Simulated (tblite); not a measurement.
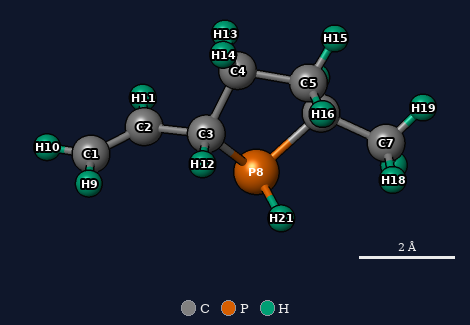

**Figure 1.** The structure as given in the input (ball-and-stick view, seen at a tilt; atoms are numbered from 1 in the order of the input). Bond lengths as drawn: C–C 1.34 to 1.54 Å, C–H 1.08 to 1.10 Å, C–P 1.86 Å and H–P 1.41 Å.

C$_{7}$H$_{13}$P: geometry relaxation (part 1 of 2)

The run: geometry relaxation of C$_{7}$H$_{13}$P. Method and program: GFN2-xTB geometry optimisation, gas phase (tblite 0.8.0).

Output:
```
step      E/eV     max force
  0    -655.83384    1.626
  1    -655.90229    0.959
  2    -655.93238    0.580
  3    -655.94866    0.232
  4    -655.95731    0.163
  5    -655.96167    0.184
  6    -655.96438    0.164
  7    -655.96729    0.144
  8    -655.97052    0.143
  9    -655.97343    0.142
 10    -655.97565    0.119
 11    -655.97755    0.119
 12    -655.97957    0.136
 13    -655.98154    0.123
 14    -655.98302    0.095
 15    -655.98410    0.083
 16    -655.98517    0.095
 17    -655.98637    0.107
 18    -655.98755    0.096
 19    -655.98849    0.068
 20    -655.98920    0.068
 21    -655.98984    0.079
 22    -655.99039    0.058
 23    -655.99077    0.038
 24    -655.99103    0.037
 25    -655.99126    0.038
 26    -655.99148    0.036
 27    -655.99165    0.027
 28    -655.99176    0.020
 29    -655.99186    0.024
 30    -655.99197    0.025
 31    -655.99209    0.027
 32    -655.99221    0.026
 33    -655.99231    0.023
 34    -655.99239    0.020
 35    -655.99244    0.014
 36    -655.99248    0.012
 37    -655.99251    0.010
 38    -655.99253    0.011
 39    -655.99256    0.013
 40    -655.99258    0.009
```

Trajectory as extended XYZ (Å, eV, eV/Å), 23 of the 41 frames kept, from step=0 to step=40:
```
21
Properties=species:S:1:pos:R:3:forces:R:3 step=0 energy=-655.83384
C    -3.2604   -1.2547   -0.5342    0.2440   0.3770  -0.3090
C    -2.1808   -0.5037   -0.7678   -1.0360  -0.5360   1.1330
C    -1.0291   -0.3913    0.2088   -0.6840   0.3240  -0.8230
C    -0.6748    1.0586    0.5652    0.1080  -0.2450   0.9050
C     0.8287    1.0618    0.8366    0.0510   0.5680  -0.2310
C     1.4663    0.4176   -0.4073    0.2680  -0.1000   0.7830
C     2.9220    0.0314   -0.1818    0.3590  -0.1350   0.2590
P     0.3882   -1.0557   -0.7877    0.6700  -0.5900  -0.4370
H    -3.3811   -1.8412    0.3739    0.0530   0.2170  -0.3180
H    -4.0737   -1.2960   -1.2611    0.3350  -0.1120   0.3420
H    -2.1316    0.0605   -1.6875    0.2460   0.0880   0.0680
H    -1.1801   -1.0035    1.1047   -0.1700   0.1180  -0.1650
H    -0.9231    1.7555   -0.2241    0.0040  -0.0010  -0.3550
H    -1.2248    1.3781    1.4570   -0.0300  -0.0610  -0.0650
H     1.1938    2.0940    0.9755   -0.0400  -0.3150  -0.0200
H     1.0575    0.4996    1.7542   -0.0490   0.0190  -0.3470
H     1.4031    1.1106   -1.2517   -0.0470   0.0110  -0.0320
H     3.0288   -0.6815    0.6546   -0.1610   0.3120  -0.3080
H     3.5239    0.9162    0.0582   -0.1480  -0.1540  -0.0700
H     3.3527   -0.4428   -1.0636   -0.0770   0.0570  -0.0150
H     0.8856   -1.8967    0.2295    0.1040   0.1580   0.0030
21
Properties=species:S:1:pos:R:3:forces:R:3 step=2 energy=-655.93238
C    -3.2680   -1.2551   -0.5370    0.2500   0.1940   0.0790
C    -2.1992   -0.5032   -0.7440   -0.5510   0.1750  -0.0460
C    -1.0476   -0.3846    0.1878    0.1630  -0.0480   0.0500
C    -0.6726    1.0542    0.5834   -0.0590   0.0750  -0.3270
C     0.8295    1.0741    0.8325   -0.0680  -0.1740   0.0660
C     1.4746    0.4159   -0.3872    0.0710   0.0190  -0.0820
C     2.9320    0.0286   -0.1757   -0.0040   0.0770  -0.0820
P     0.4091   -1.0724   -0.8013    0.2360  -0.0310  -0.1200
H    -3.3795   -1.8337    0.3626   -0.0560  -0.0500   0.0540
H    -4.0638   -1.2998   -1.2514   -0.1540  -0.1150  -0.1190
H    -2.1241    0.0597   -1.6786    0.0880  -0.0680   0.3320
H    -1.1854   -0.9982    1.0962   -0.0990   0.1450  -0.3360
H    -0.9218    1.7519   -0.2314    0.0840  -0.2310   0.1000
H    -1.2275    1.3766    1.4582   -0.1220  -0.0250   0.1730
H     1.1936    2.0875    0.9750    0.0770   0.1520   0.0080
H     1.0560    0.5011    1.7419    0.0030   0.0310  -0.1780
H     1.4021    1.1083   -1.2497    0.0210  -0.2060   0.2330
H     3.0243   -0.6734    0.6471   -0.0060  -0.0510   0.1060
H     3.5203    0.9123    0.0564    0.0770   0.0540   0.0140
H     3.3500   -0.4409   -1.0642   -0.0470   0.0260  -0.0330
H     0.8893   -1.8918    0.2306    0.0970   0.0510   0.1050
21
Properties=species:S:1:pos:R:3:forces:R:3 step=4 energy=-655.95731
C    -3.2712   -1.2529   -0.5344   -0.0760   0.0420   0.0350
C    -2.2169   -0.4896   -0.7363    0.0380   0.0770   0.0930
C    -1.0474   -0.3837    0.1791    0.1250   0.0140  -0.0920
C    -0.6750    1.0540    0.5795   -0.0150  -0.0600   0.0190
C     0.8272    1.0734    0.8317   -0.0010   0.0250  -0.0490
C     1.4797    0.4147   -0.3835   -0.0440  -0.0730  -0.0270
C     2.9351    0.0306   -0.1761    0.0070   0.0170   0.0370
P     0.4250   -1.0784   -0.8098   -0.0170   0.0670   0.0720
H    -3.3815   -1.8336    0.3619   -0.0580  -0.0790   0.1120
H    -4.0664   -1.3064   -1.2522   -0.1220  -0.0850  -0.0660
H    -2.1184    0.0581   -1.6629   -0.0190   0.1550  -0.0250
H    -1.1917   -0.9911    1.0796   -0.0540  -0.0250  -0.1150
H    -0.9181    1.7422   -0.2315   -0.0010  -0.0080  -0.0740
H    -1.2327    1.3740    1.4640    0.0010  -0.0900  -0.0630
H     1.1965    2.0907    0.9750    0.0050   0.0080  -0.0160
H     1.0560    0.5016    1.7319    0.0190  -0.0660   0.0420
H     1.4027    1.0993   -1.2397    0.0220  -0.0190   0.0120
H     3.0227   -0.6727    0.6491    0.0340  -0.0130   0.0470
H     3.5232    0.9138    0.0565    0.0940   0.0550   0.0130
H     3.3472   -0.4392   -1.0663   -0.0150   0.0140  -0.0340
H     0.8952   -1.8878    0.2359    0.0780   0.0430   0.0780
21
Properties=species:S:1:pos:R:3:forces:R:3 step=5 energy=-655.96167
C    -3.2739   -1.2514   -0.5329   -0.0840   0.0280   0.0320
C    -2.2207   -0.4841   -0.7322    0.0380  -0.0080   0.0220
C    -1.0445   -0.3831    0.1747    0.0300   0.0050  -0.0510
C    -0.6760    1.0526    0.5788    0.0430  -0.0260   0.0260
C     0.8265    1.0738    0.8304    0.0250   0.0200   0.0020
C     1.4800    0.4128   -0.3832   -0.0180  -0.0330   0.0280
C     2.9361    0.0316   -0.1754    0.0360   0.0000   0.0500
P     0.4289   -1.0784   -0.8104   -0.0450   0.0130   0.0820
H    -3.3834   -1.8354    0.3643   -0.0490  -0.0310   0.0440
H    -4.0699   -1.3101   -1.2540   -0.0440  -0.0560   0.0110
H    -2.1173    0.0612   -1.6592   -0.0570   0.1680  -0.0480
H    -1.1946   -0.9898    1.0725   -0.0240  -0.0690  -0.0520
H    -0.9172    1.7393   -0.2332   -0.0180   0.0200  -0.0760
H    -1.2340    1.3713    1.4641    0.0080  -0.0930  -0.0860
H     1.1973    2.0918    0.9747   -0.0150  -0.0330  -0.0250
H     1.0564    0.5002    1.7302    0.0090  -0.0440   0.0350
H     1.4034    1.0964   -1.2367    0.0190   0.0320  -0.0620
H     3.0231   -0.6729    0.6508    0.0420   0.0160   0.0100
H     3.5262    0.9155    0.0568    0.0560   0.0120   0.0020
H     3.3461   -0.4384   -1.0676   -0.0130   0.0230   0.0000
H     0.8986   -1.8858    0.2391    0.0610   0.0530   0.0560
21
Properties=species:S:1:pos:R:3:forces:R:3 step=7 energy=-655.96729
C    -3.2803   -1.2475   -0.5289   -0.0070   0.0160   0.0190
C    -2.2251   -0.4784   -0.7292   -0.0300  -0.0570  -0.1080
C    -1.0404   -0.3828    0.1683   -0.1150  -0.0200   0.0200
C    -0.6745    1.0506    0.5768    0.0450   0.0120  -0.0510
C     0.8272    1.0737    0.8301    0.0270  -0.0310   0.0350
C     1.4805    0.4102   -0.3819    0.0560   0.0650   0.0200
C     2.9390    0.0331   -0.1726    0.0230   0.0050   0.0100
P     0.4313   -1.0787   -0.8068    0.0030  -0.0660   0.0220
H    -3.3884   -1.8386    0.3687   -0.0190   0.0530  -0.0630
H    -4.0759   -1.3174   -1.2545    0.0380   0.0000   0.0980
H    -2.1201    0.0739   -1.6559   -0.1080   0.0910   0.0260
H    -1.1991   -0.9925    1.0611    0.0100  -0.0840   0.0150
H    -0.9168    1.7364   -0.2384    0.0010   0.0040  -0.0120
H    -1.2357    1.3628    1.4599   -0.0130  -0.0510  -0.0470
H     1.1977    2.0916    0.9728   -0.0100  -0.0310  -0.0120
H     1.0573    0.4967    1.7296   -0.0040   0.0030   0.0080
H     1.4054    1.0943   -1.2364    0.0180   0.0180  -0.0480
H     3.0263   -0.6722    0.6536    0.0510   0.0310  -0.0090
H     3.5325    0.9177    0.0573    0.0000  -0.0350  -0.0060
H     3.3441   -0.4360   -1.0686    0.0020   0.0220   0.0380
H     0.9061   -1.8800    0.2463    0.0320   0.0540   0.0450
21
Properties=species:S:1:pos:R:3:forces:R:3 step=9 energy=-655.97343
C    -3.2882   -1.2414   -0.5234    0.0630  -0.0120  -0.0380
C    -2.2311   -0.4756   -0.7330   -0.0400  -0.0120  -0.0760
C    -1.0429   -0.3843    0.1619   -0.0820  -0.0530   0.0220
C    -0.6703    1.0478    0.5709   -0.0460  -0.0320  -0.0590
C     0.8296    1.0715    0.8312   -0.0200  -0.0440  -0.0130
C     1.4846    0.4112   -0.3801    0.0430   0.0370  -0.0320
C     2.9437    0.0355   -0.1686   -0.0070   0.0120  -0.0350
P     0.4341   -1.0825   -0.8003    0.0780  -0.0430  -0.0420
H    -3.3958   -1.8390    0.3704    0.0340   0.0730  -0.0600
H    -4.0817   -1.3259   -1.2485    0.0010   0.0610   0.0730
H    -2.1326    0.0966   -1.6508   -0.1290  -0.0090   0.0580
H    -1.2039   -1.0024    1.0490    0.0120  -0.0350   0.0380
H    -0.9160    1.7335   -0.2458    0.0390  -0.0180   0.0400
H    -1.2385    1.3489    1.4509   -0.0250   0.0280   0.0090
H     1.1975    2.0893    0.9700    0.0060   0.0020   0.0270
H     1.0583    0.4923    1.7305   -0.0120   0.0330  -0.0110
H     1.4094    1.0932   -1.2392    0.0210  -0.0150   0.0220
H     3.0345   -0.6694    0.6567    0.0390   0.0200  -0.0030
H     3.5407    0.9184    0.0577   -0.0180  -0.0160   0.0010
H     3.3423   -0.4316   -1.0672    0.0410  -0.0100   0.0210
H     0.9176   -1.8691    0.2590    0.0020   0.0340   0.0580
21
Properties=species:S:1:pos:R:3:forces:R:3 step=11 energy=-655.97755
C    -3.2907   -1.2388   -0.5226    0.0220  -0.0360  -0.0530
C    -2.2356   -0.4748   -0.7387    0.0170   0.0250   0.0450
C    -1.0487   -0.3886    0.1579    0.0720  -0.0460  -0.0310
C    -0.6704    1.0432    0.5652   -0.0500  -0.0540   0.0260
C     0.8299    1.0683    0.8306   -0.0420   0.0020  -0.0350
C     1.4890    0.4130   -0.3804   -0.0260  -0.0480  -0.0230
C     2.9469    0.0375   -0.1675    0.0080  -0.0020  -0.0190
P     0.4401   -1.0873   -0.7978    0.0500   0.0060  -0.0120
H    -3.3982   -1.8351    0.3685    0.0650   0.0060   0.0260
H    -4.0862   -1.3272   -1.2403   -0.0850   0.0810  -0.0170
H    -2.1496    0.1121   -1.6456   -0.0860  -0.0120  -0.0130
H    -1.2064   -1.0115    1.0438   -0.0060   0.0110   0.0020
H    -0.9133    1.7312   -0.2490    0.0300  -0.0190   0.0150
H    -1.2415    1.3413    1.4447   -0.0150   0.0490   0.0110
H     1.1972    2.0871    0.9698   -0.0170  -0.0090   0.0310
H     1.0581    0.4912    1.7310   -0.0130   0.0170  -0.0150
H     1.4135    1.0924   -1.2406    0.0180  -0.0010   0.0230
H     3.0424   -0.6660    0.6583    0.0130   0.0090   0.0010
H     3.5451    0.9181    0.0580   -0.0040   0.0310   0.0020
H     3.3441   -0.4296   -1.0652    0.0610  -0.0300  -0.0140
H     0.9253   -1.8595    0.2712   -0.0100   0.0220   0.0510
21
Properties=species:S:1:pos:R:3:forces:R:3 step=13 energy=-655.98154
C    -3.2914   -1.2394   -0.5258   -0.0470  -0.0250  -0.0040
C    -2.2394   -0.4726   -0.7418    0.0280   0.0050   0.0560
C    -1.0498   -0.3963    0.1520    0.1000   0.0120  -0.0460
C    -0.6737    1.0351    0.5614    0.0270   0.0020   0.0630
C     0.8272    1.0650    0.8280   -0.0010   0.0190   0.0000
C     1.4920    0.4118   -0.3820   -0.0270  -0.0460   0.0170
C     2.9508    0.0392   -0.1681    0.0290  -0.0100   0.0090
P     0.4502   -1.0927   -0.7966   -0.0230  -0.0030   0.0420
H    -3.3948   -1.8304    0.3677    0.0660  -0.0670   0.0470
H    -4.0966   -1.3213   -1.2327   -0.0830   0.0840  -0.0340
H    -2.1730    0.1256   -1.6410   -0.0050   0.0050  -0.0510
H    -1.2089   -1.0195    1.0389   -0.0030   0.0230  -0.0460
H    -0.9083    1.7271   -0.2506   -0.0140  -0.0250  -0.0250
H    -1.2459    1.3381    1.4397   -0.0010   0.0160  -0.0080
H     1.1953    2.0840    0.9720   -0.0500  -0.0220   0.0000
H     1.0567    0.4917    1.7297   -0.0120  -0.0230  -0.0040
H     1.4188    1.0916   -1.2404    0.0020   0.0140  -0.0090
H     3.0511   -0.6617    0.6596   -0.0100   0.0000  -0.0010
H     3.5484    0.9200    0.0582   -0.0090   0.0450  -0.0140
H     3.3509   -0.4300   -1.0640    0.0470  -0.0160  -0.0110
H     0.9317   -1.8483    0.2870   -0.0140   0.0120   0.0200
21
Properties=species:S:1:pos:R:3:forces:R:3 step=15 energy=-655.98410
C    -3.2939   -1.2406   -0.5276   -0.0250   0.0210   0.0410
C    -2.2422   -0.4706   -0.7419   -0.0160  -0.0200  -0.0270
C    -1.0458   -0.4008    0.1458   -0.0270   0.0410  -0.0090
C    -0.6744    1.0304    0.5608    0.0390   0.0330  -0.0070
C     0.8255    1.0629    0.8266    0.0330  -0.0150   0.0250
C     1.4934    0.4090   -0.3825    0.0230   0.0120   0.0120
C     2.9550    0.0400   -0.1684    0.0110   0.0020   0.0050
P     0.4564   -1.0971   -0.7938   -0.0280  -0.0200   0.0280
H    -3.3885   -1.8312    0.3691    0.0400  -0.0690  -0.0240
H    -4.1083   -1.3120   -1.2289   -0.0060   0.0730   0.0360
H    -2.1890    0.1343   -1.6393    0.0360  -0.0160  -0.0050
H    -1.2108   -1.0234    1.0321    0.0140   0.0080  -0.0440
H    -0.9057    1.7220   -0.2528   -0.0280  -0.0220  -0.0240
H    -1.2493    1.3368    1.4364    0.0060  -0.0130  -0.0090
H     1.1912    2.0813    0.9736   -0.0350   0.0080  -0.0130
H     1.0550    0.4907    1.7283   -0.0030  -0.0420   0.0150
H     1.4225    1.0911   -1.2400   -0.0110  -0.0070  -0.0070
H     3.0565   -0.6589    0.6607   -0.0080   0.0000   0.0000
H     3.5499    0.9238    0.0573   -0.0240   0.0190  -0.0250
H     3.3582   -0.4310   -1.0634    0.0210   0.0100   0.0190
H     0.9354   -1.8400    0.2993   -0.0130  -0.0040   0.0130
21
Properties=species:S:1:pos:R:3:forces:R:3 step=16 energy=-655.98517
C    -3.2956   -1.2405   -0.5272    0.0020   0.0390   0.0450
C    -2.2435   -0.4703   -0.7422   -0.0270  -0.0150  -0.0510
C    -1.0443   -0.4011    0.1430   -0.0760   0.0320   0.0070
C    -0.6735    1.0296    0.5608    0.0130   0.0210  -0.0450
C     0.8258    1.0619    0.8267    0.0280  -0.0280   0.0210
C     1.4943    0.4080   -0.3823    0.0330   0.0240  -0.0010
C     2.9569    0.0404   -0.1684   -0.0040   0.0100  -0.0010
P     0.4577   -1.0991   -0.7917   -0.0090  -0.0130   0.0040
H    -3.3848   -1.8339    0.3693    0.0230  -0.0560  -0.0570
H    -4.1132   -1.3062   -1.2270    0.0230   0.0610   0.0690
H    -2.1936    0.1371   -1.6392    0.0380  -0.0260   0.0160
H    -1.2111   -1.0243    1.0281    0.0160  -0.0010  -0.0260
H    -0.9056    1.7194   -0.2544   -0.0190  -0.0110  -0.0150
H    -1.2503    1.3360    1.4350    0.0110  -0.0170  -0.0060
H     1.1885    2.0805    0.9738   -0.0140   0.0220  -0.0080
H     1.0542    0.4890    1.7282    0.0020  -0.0370   0.0180
H     1.4235    1.0907   -1.2400   -0.0140  -0.0200   0.0030
H     3.0581   -0.6580    0.6612   -0.0010   0.0030   0.0030
H     3.5499    0.9261    0.0563   -0.0240   0.0070  -0.0220
H     3.3616   -0.4312   -1.0628    0.0100   0.0170   0.0270
H     0.9363   -1.8371    0.3042   -0.0130  -0.0120   0.0180
21
Properties=species:S:1:pos:R:3:forces:R:3 step=18 energy=-655.98755
C    -3.2997   -1.2381   -0.5239    0.0370   0.0450   0.0220
C    -2.2470   -0.4702   -0.7454   -0.0060   0.0210  -0.0280
C    -1.0449   -0.4008    0.1365   -0.0550  -0.0220   0.0120
C    -0.6714    1.0278    0.5583   -0.0430  -0.0220  -0.0670
C     0.8274    1.0582    0.8277   -0.0190  -0.0170  -0.0080
C     1.4977    0.4064   -0.3821    0.0040   0.0060  -0.0120
C     2.9611    0.0417   -0.1681   -0.0220   0.0160  -0.0030
P     0.4605   -1.1040   -0.7867    0.0320   0.0120  -0.0270
H    -3.3749   -1.8435    0.3664   -0.0120  -0.0290  -0.0750
H    -4.1238   -1.2891   -1.2176    0.0250   0.0200   0.0910
H    -2.2031    0.1426   -1.6386    0.0290  -0.0180   0.0150
H    -1.2112   -1.0272    1.0179   -0.0010  -0.0130   0.0240
H    -0.9062    1.7134   -0.2593    0.0100   0.0250  -0.0060
H    -1.2518    1.3332    1.4307    0.0220  -0.0120  -0.0060
H     1.1816    2.0796    0.9741    0.0290   0.0130   0.0120
H     1.0527    0.4829    1.7292    0.0080  -0.0060  -0.0020
H     1.4252    1.0890   -1.2402   -0.0170  -0.0310   0.0130
H     3.0622   -0.6553    0.6625    0.0110   0.0160   0.0110
H     3.5485    0.9318    0.0527   -0.0060  -0.0020  -0.0010
H     3.3704   -0.4306   -1.0600   -0.0080   0.0180   0.0170
H     0.9376   -1.8309    0.3172   -0.0190  -0.0190   0.0170
21
Properties=species:S:1:pos:R:3:forces:R:3 step=20 energy=-655.98920
C    -3.3011   -1.2340   -0.5205    0.0120   0.0110  -0.0060
C    -2.2491   -0.4691   -0.7488    0.0310   0.0270   0.0290
C    -1.0479   -0.4025    0.1319    0.0540  -0.0410  -0.0060
C    -0.6721    1.0249    0.5533   -0.0170  -0.0190  -0.0080
C     0.8273    1.0550    0.8277   -0.0350   0.0130  -0.0220
C     1.5000    0.4053   -0.3821   -0.0300  -0.0180   0.0070
C     2.9633    0.0436   -0.1678   -0.0080   0.0100   0.0100
P     0.4645   -1.1072   -0.7842    0.0200   0.0000  -0.0060
H    -3.3682   -1.8522    0.3599   -0.0150  -0.0250  -0.0200
H    -4.1307   -1.2750   -1.2050   -0.0300   0.0010   0.0370
H    -2.2092    0.1466   -1.6381    0.0240   0.0190  -0.0180
H    -1.2114   -1.0306    1.0124   -0.0190  -0.0070   0.0290
H    -0.9059    1.7109   -0.2637    0.0170   0.0320  -0.0100
H    -1.2514    1.3303    1.4266    0.0130  -0.0070  -0.0130
H     1.1781    2.0787    0.9751    0.0280  -0.0300   0.0140
H     1.0519    0.4783    1.7296   -0.0050   0.0170  -0.0290
H     1.4255    1.0863   -1.2402   -0.0170  -0.0130  -0.0040
H     3.0663   -0.6519    0.6641    0.0100   0.0230   0.0140
H     3.5473    0.9360    0.0501    0.0080   0.0090   0.0140
H     3.3767   -0.4292   -1.0569   -0.0160   0.0090  -0.0060
H     0.9373   -1.8271    0.3279   -0.0250  -0.0120  -0.0080
21
Properties=species:S:1:pos:R:3:forces:R:3 step=22 energy=-655.99039
C    -3.3008   -1.2300   -0.5182   -0.0130  -0.0180  -0.0150
C    -2.2489   -0.4665   -0.7497    0.0250  -0.0100   0.0200
C    -1.0468   -0.4064    0.1286    0.0580  -0.0060  -0.0040
C    -0.6736    1.0218    0.5486    0.0300   0.0130   0.0250
C     0.8250    1.0532    0.8262    0.0050   0.0120  -0.0110
C     1.5001    0.4036   -0.3818   -0.0100  -0.0080   0.0070
C     2.9642    0.0458   -0.1669    0.0070   0.0080   0.0130
P     0.4689   -1.1100   -0.7832   -0.0080  -0.0300   0.0090
H    -3.3645   -1.8602    0.3534    0.0030  -0.0070   0.0160
H    -4.1376   -1.2648   -1.1930   -0.0450   0.0070  -0.0080
H    -2.2114    0.1506   -1.6383    0.0190   0.0300  -0.0020
H    -1.2130   -1.0333    1.0103   -0.0100   0.0050   0.0050
H    -0.9045    1.7111   -0.2673    0.0070   0.0010  -0.0020
H    -1.2505    1.3276    1.4229   -0.0130  -0.0070  -0.0130
H     1.1778    2.0761    0.9768    0.0120  -0.0300   0.0000
H     1.0507    0.4763    1.7277   -0.0210   0.0100  -0.0220
H     1.4244    1.0831   -1.2403   -0.0150   0.0000  -0.0200
H     3.0699   -0.6477    0.6663    0.0040   0.0220   0.0130
H     3.5469    0.9395    0.0493    0.0040   0.0140   0.0150
H     3.3796   -0.4273   -1.0550   -0.0230   0.0070  -0.0060
H     0.9353   -1.8254    0.3349   -0.0140  -0.0130  -0.0210
```

Timing: the GFN2-xTB geometry optimisation behind this (21 atoms in its input) took 0.23 s (wall time) on one thread of Intel Xeon 6975P-C, with a peak memory of 0.18 GiB. The host was shared with other jobs, which can slow a run.
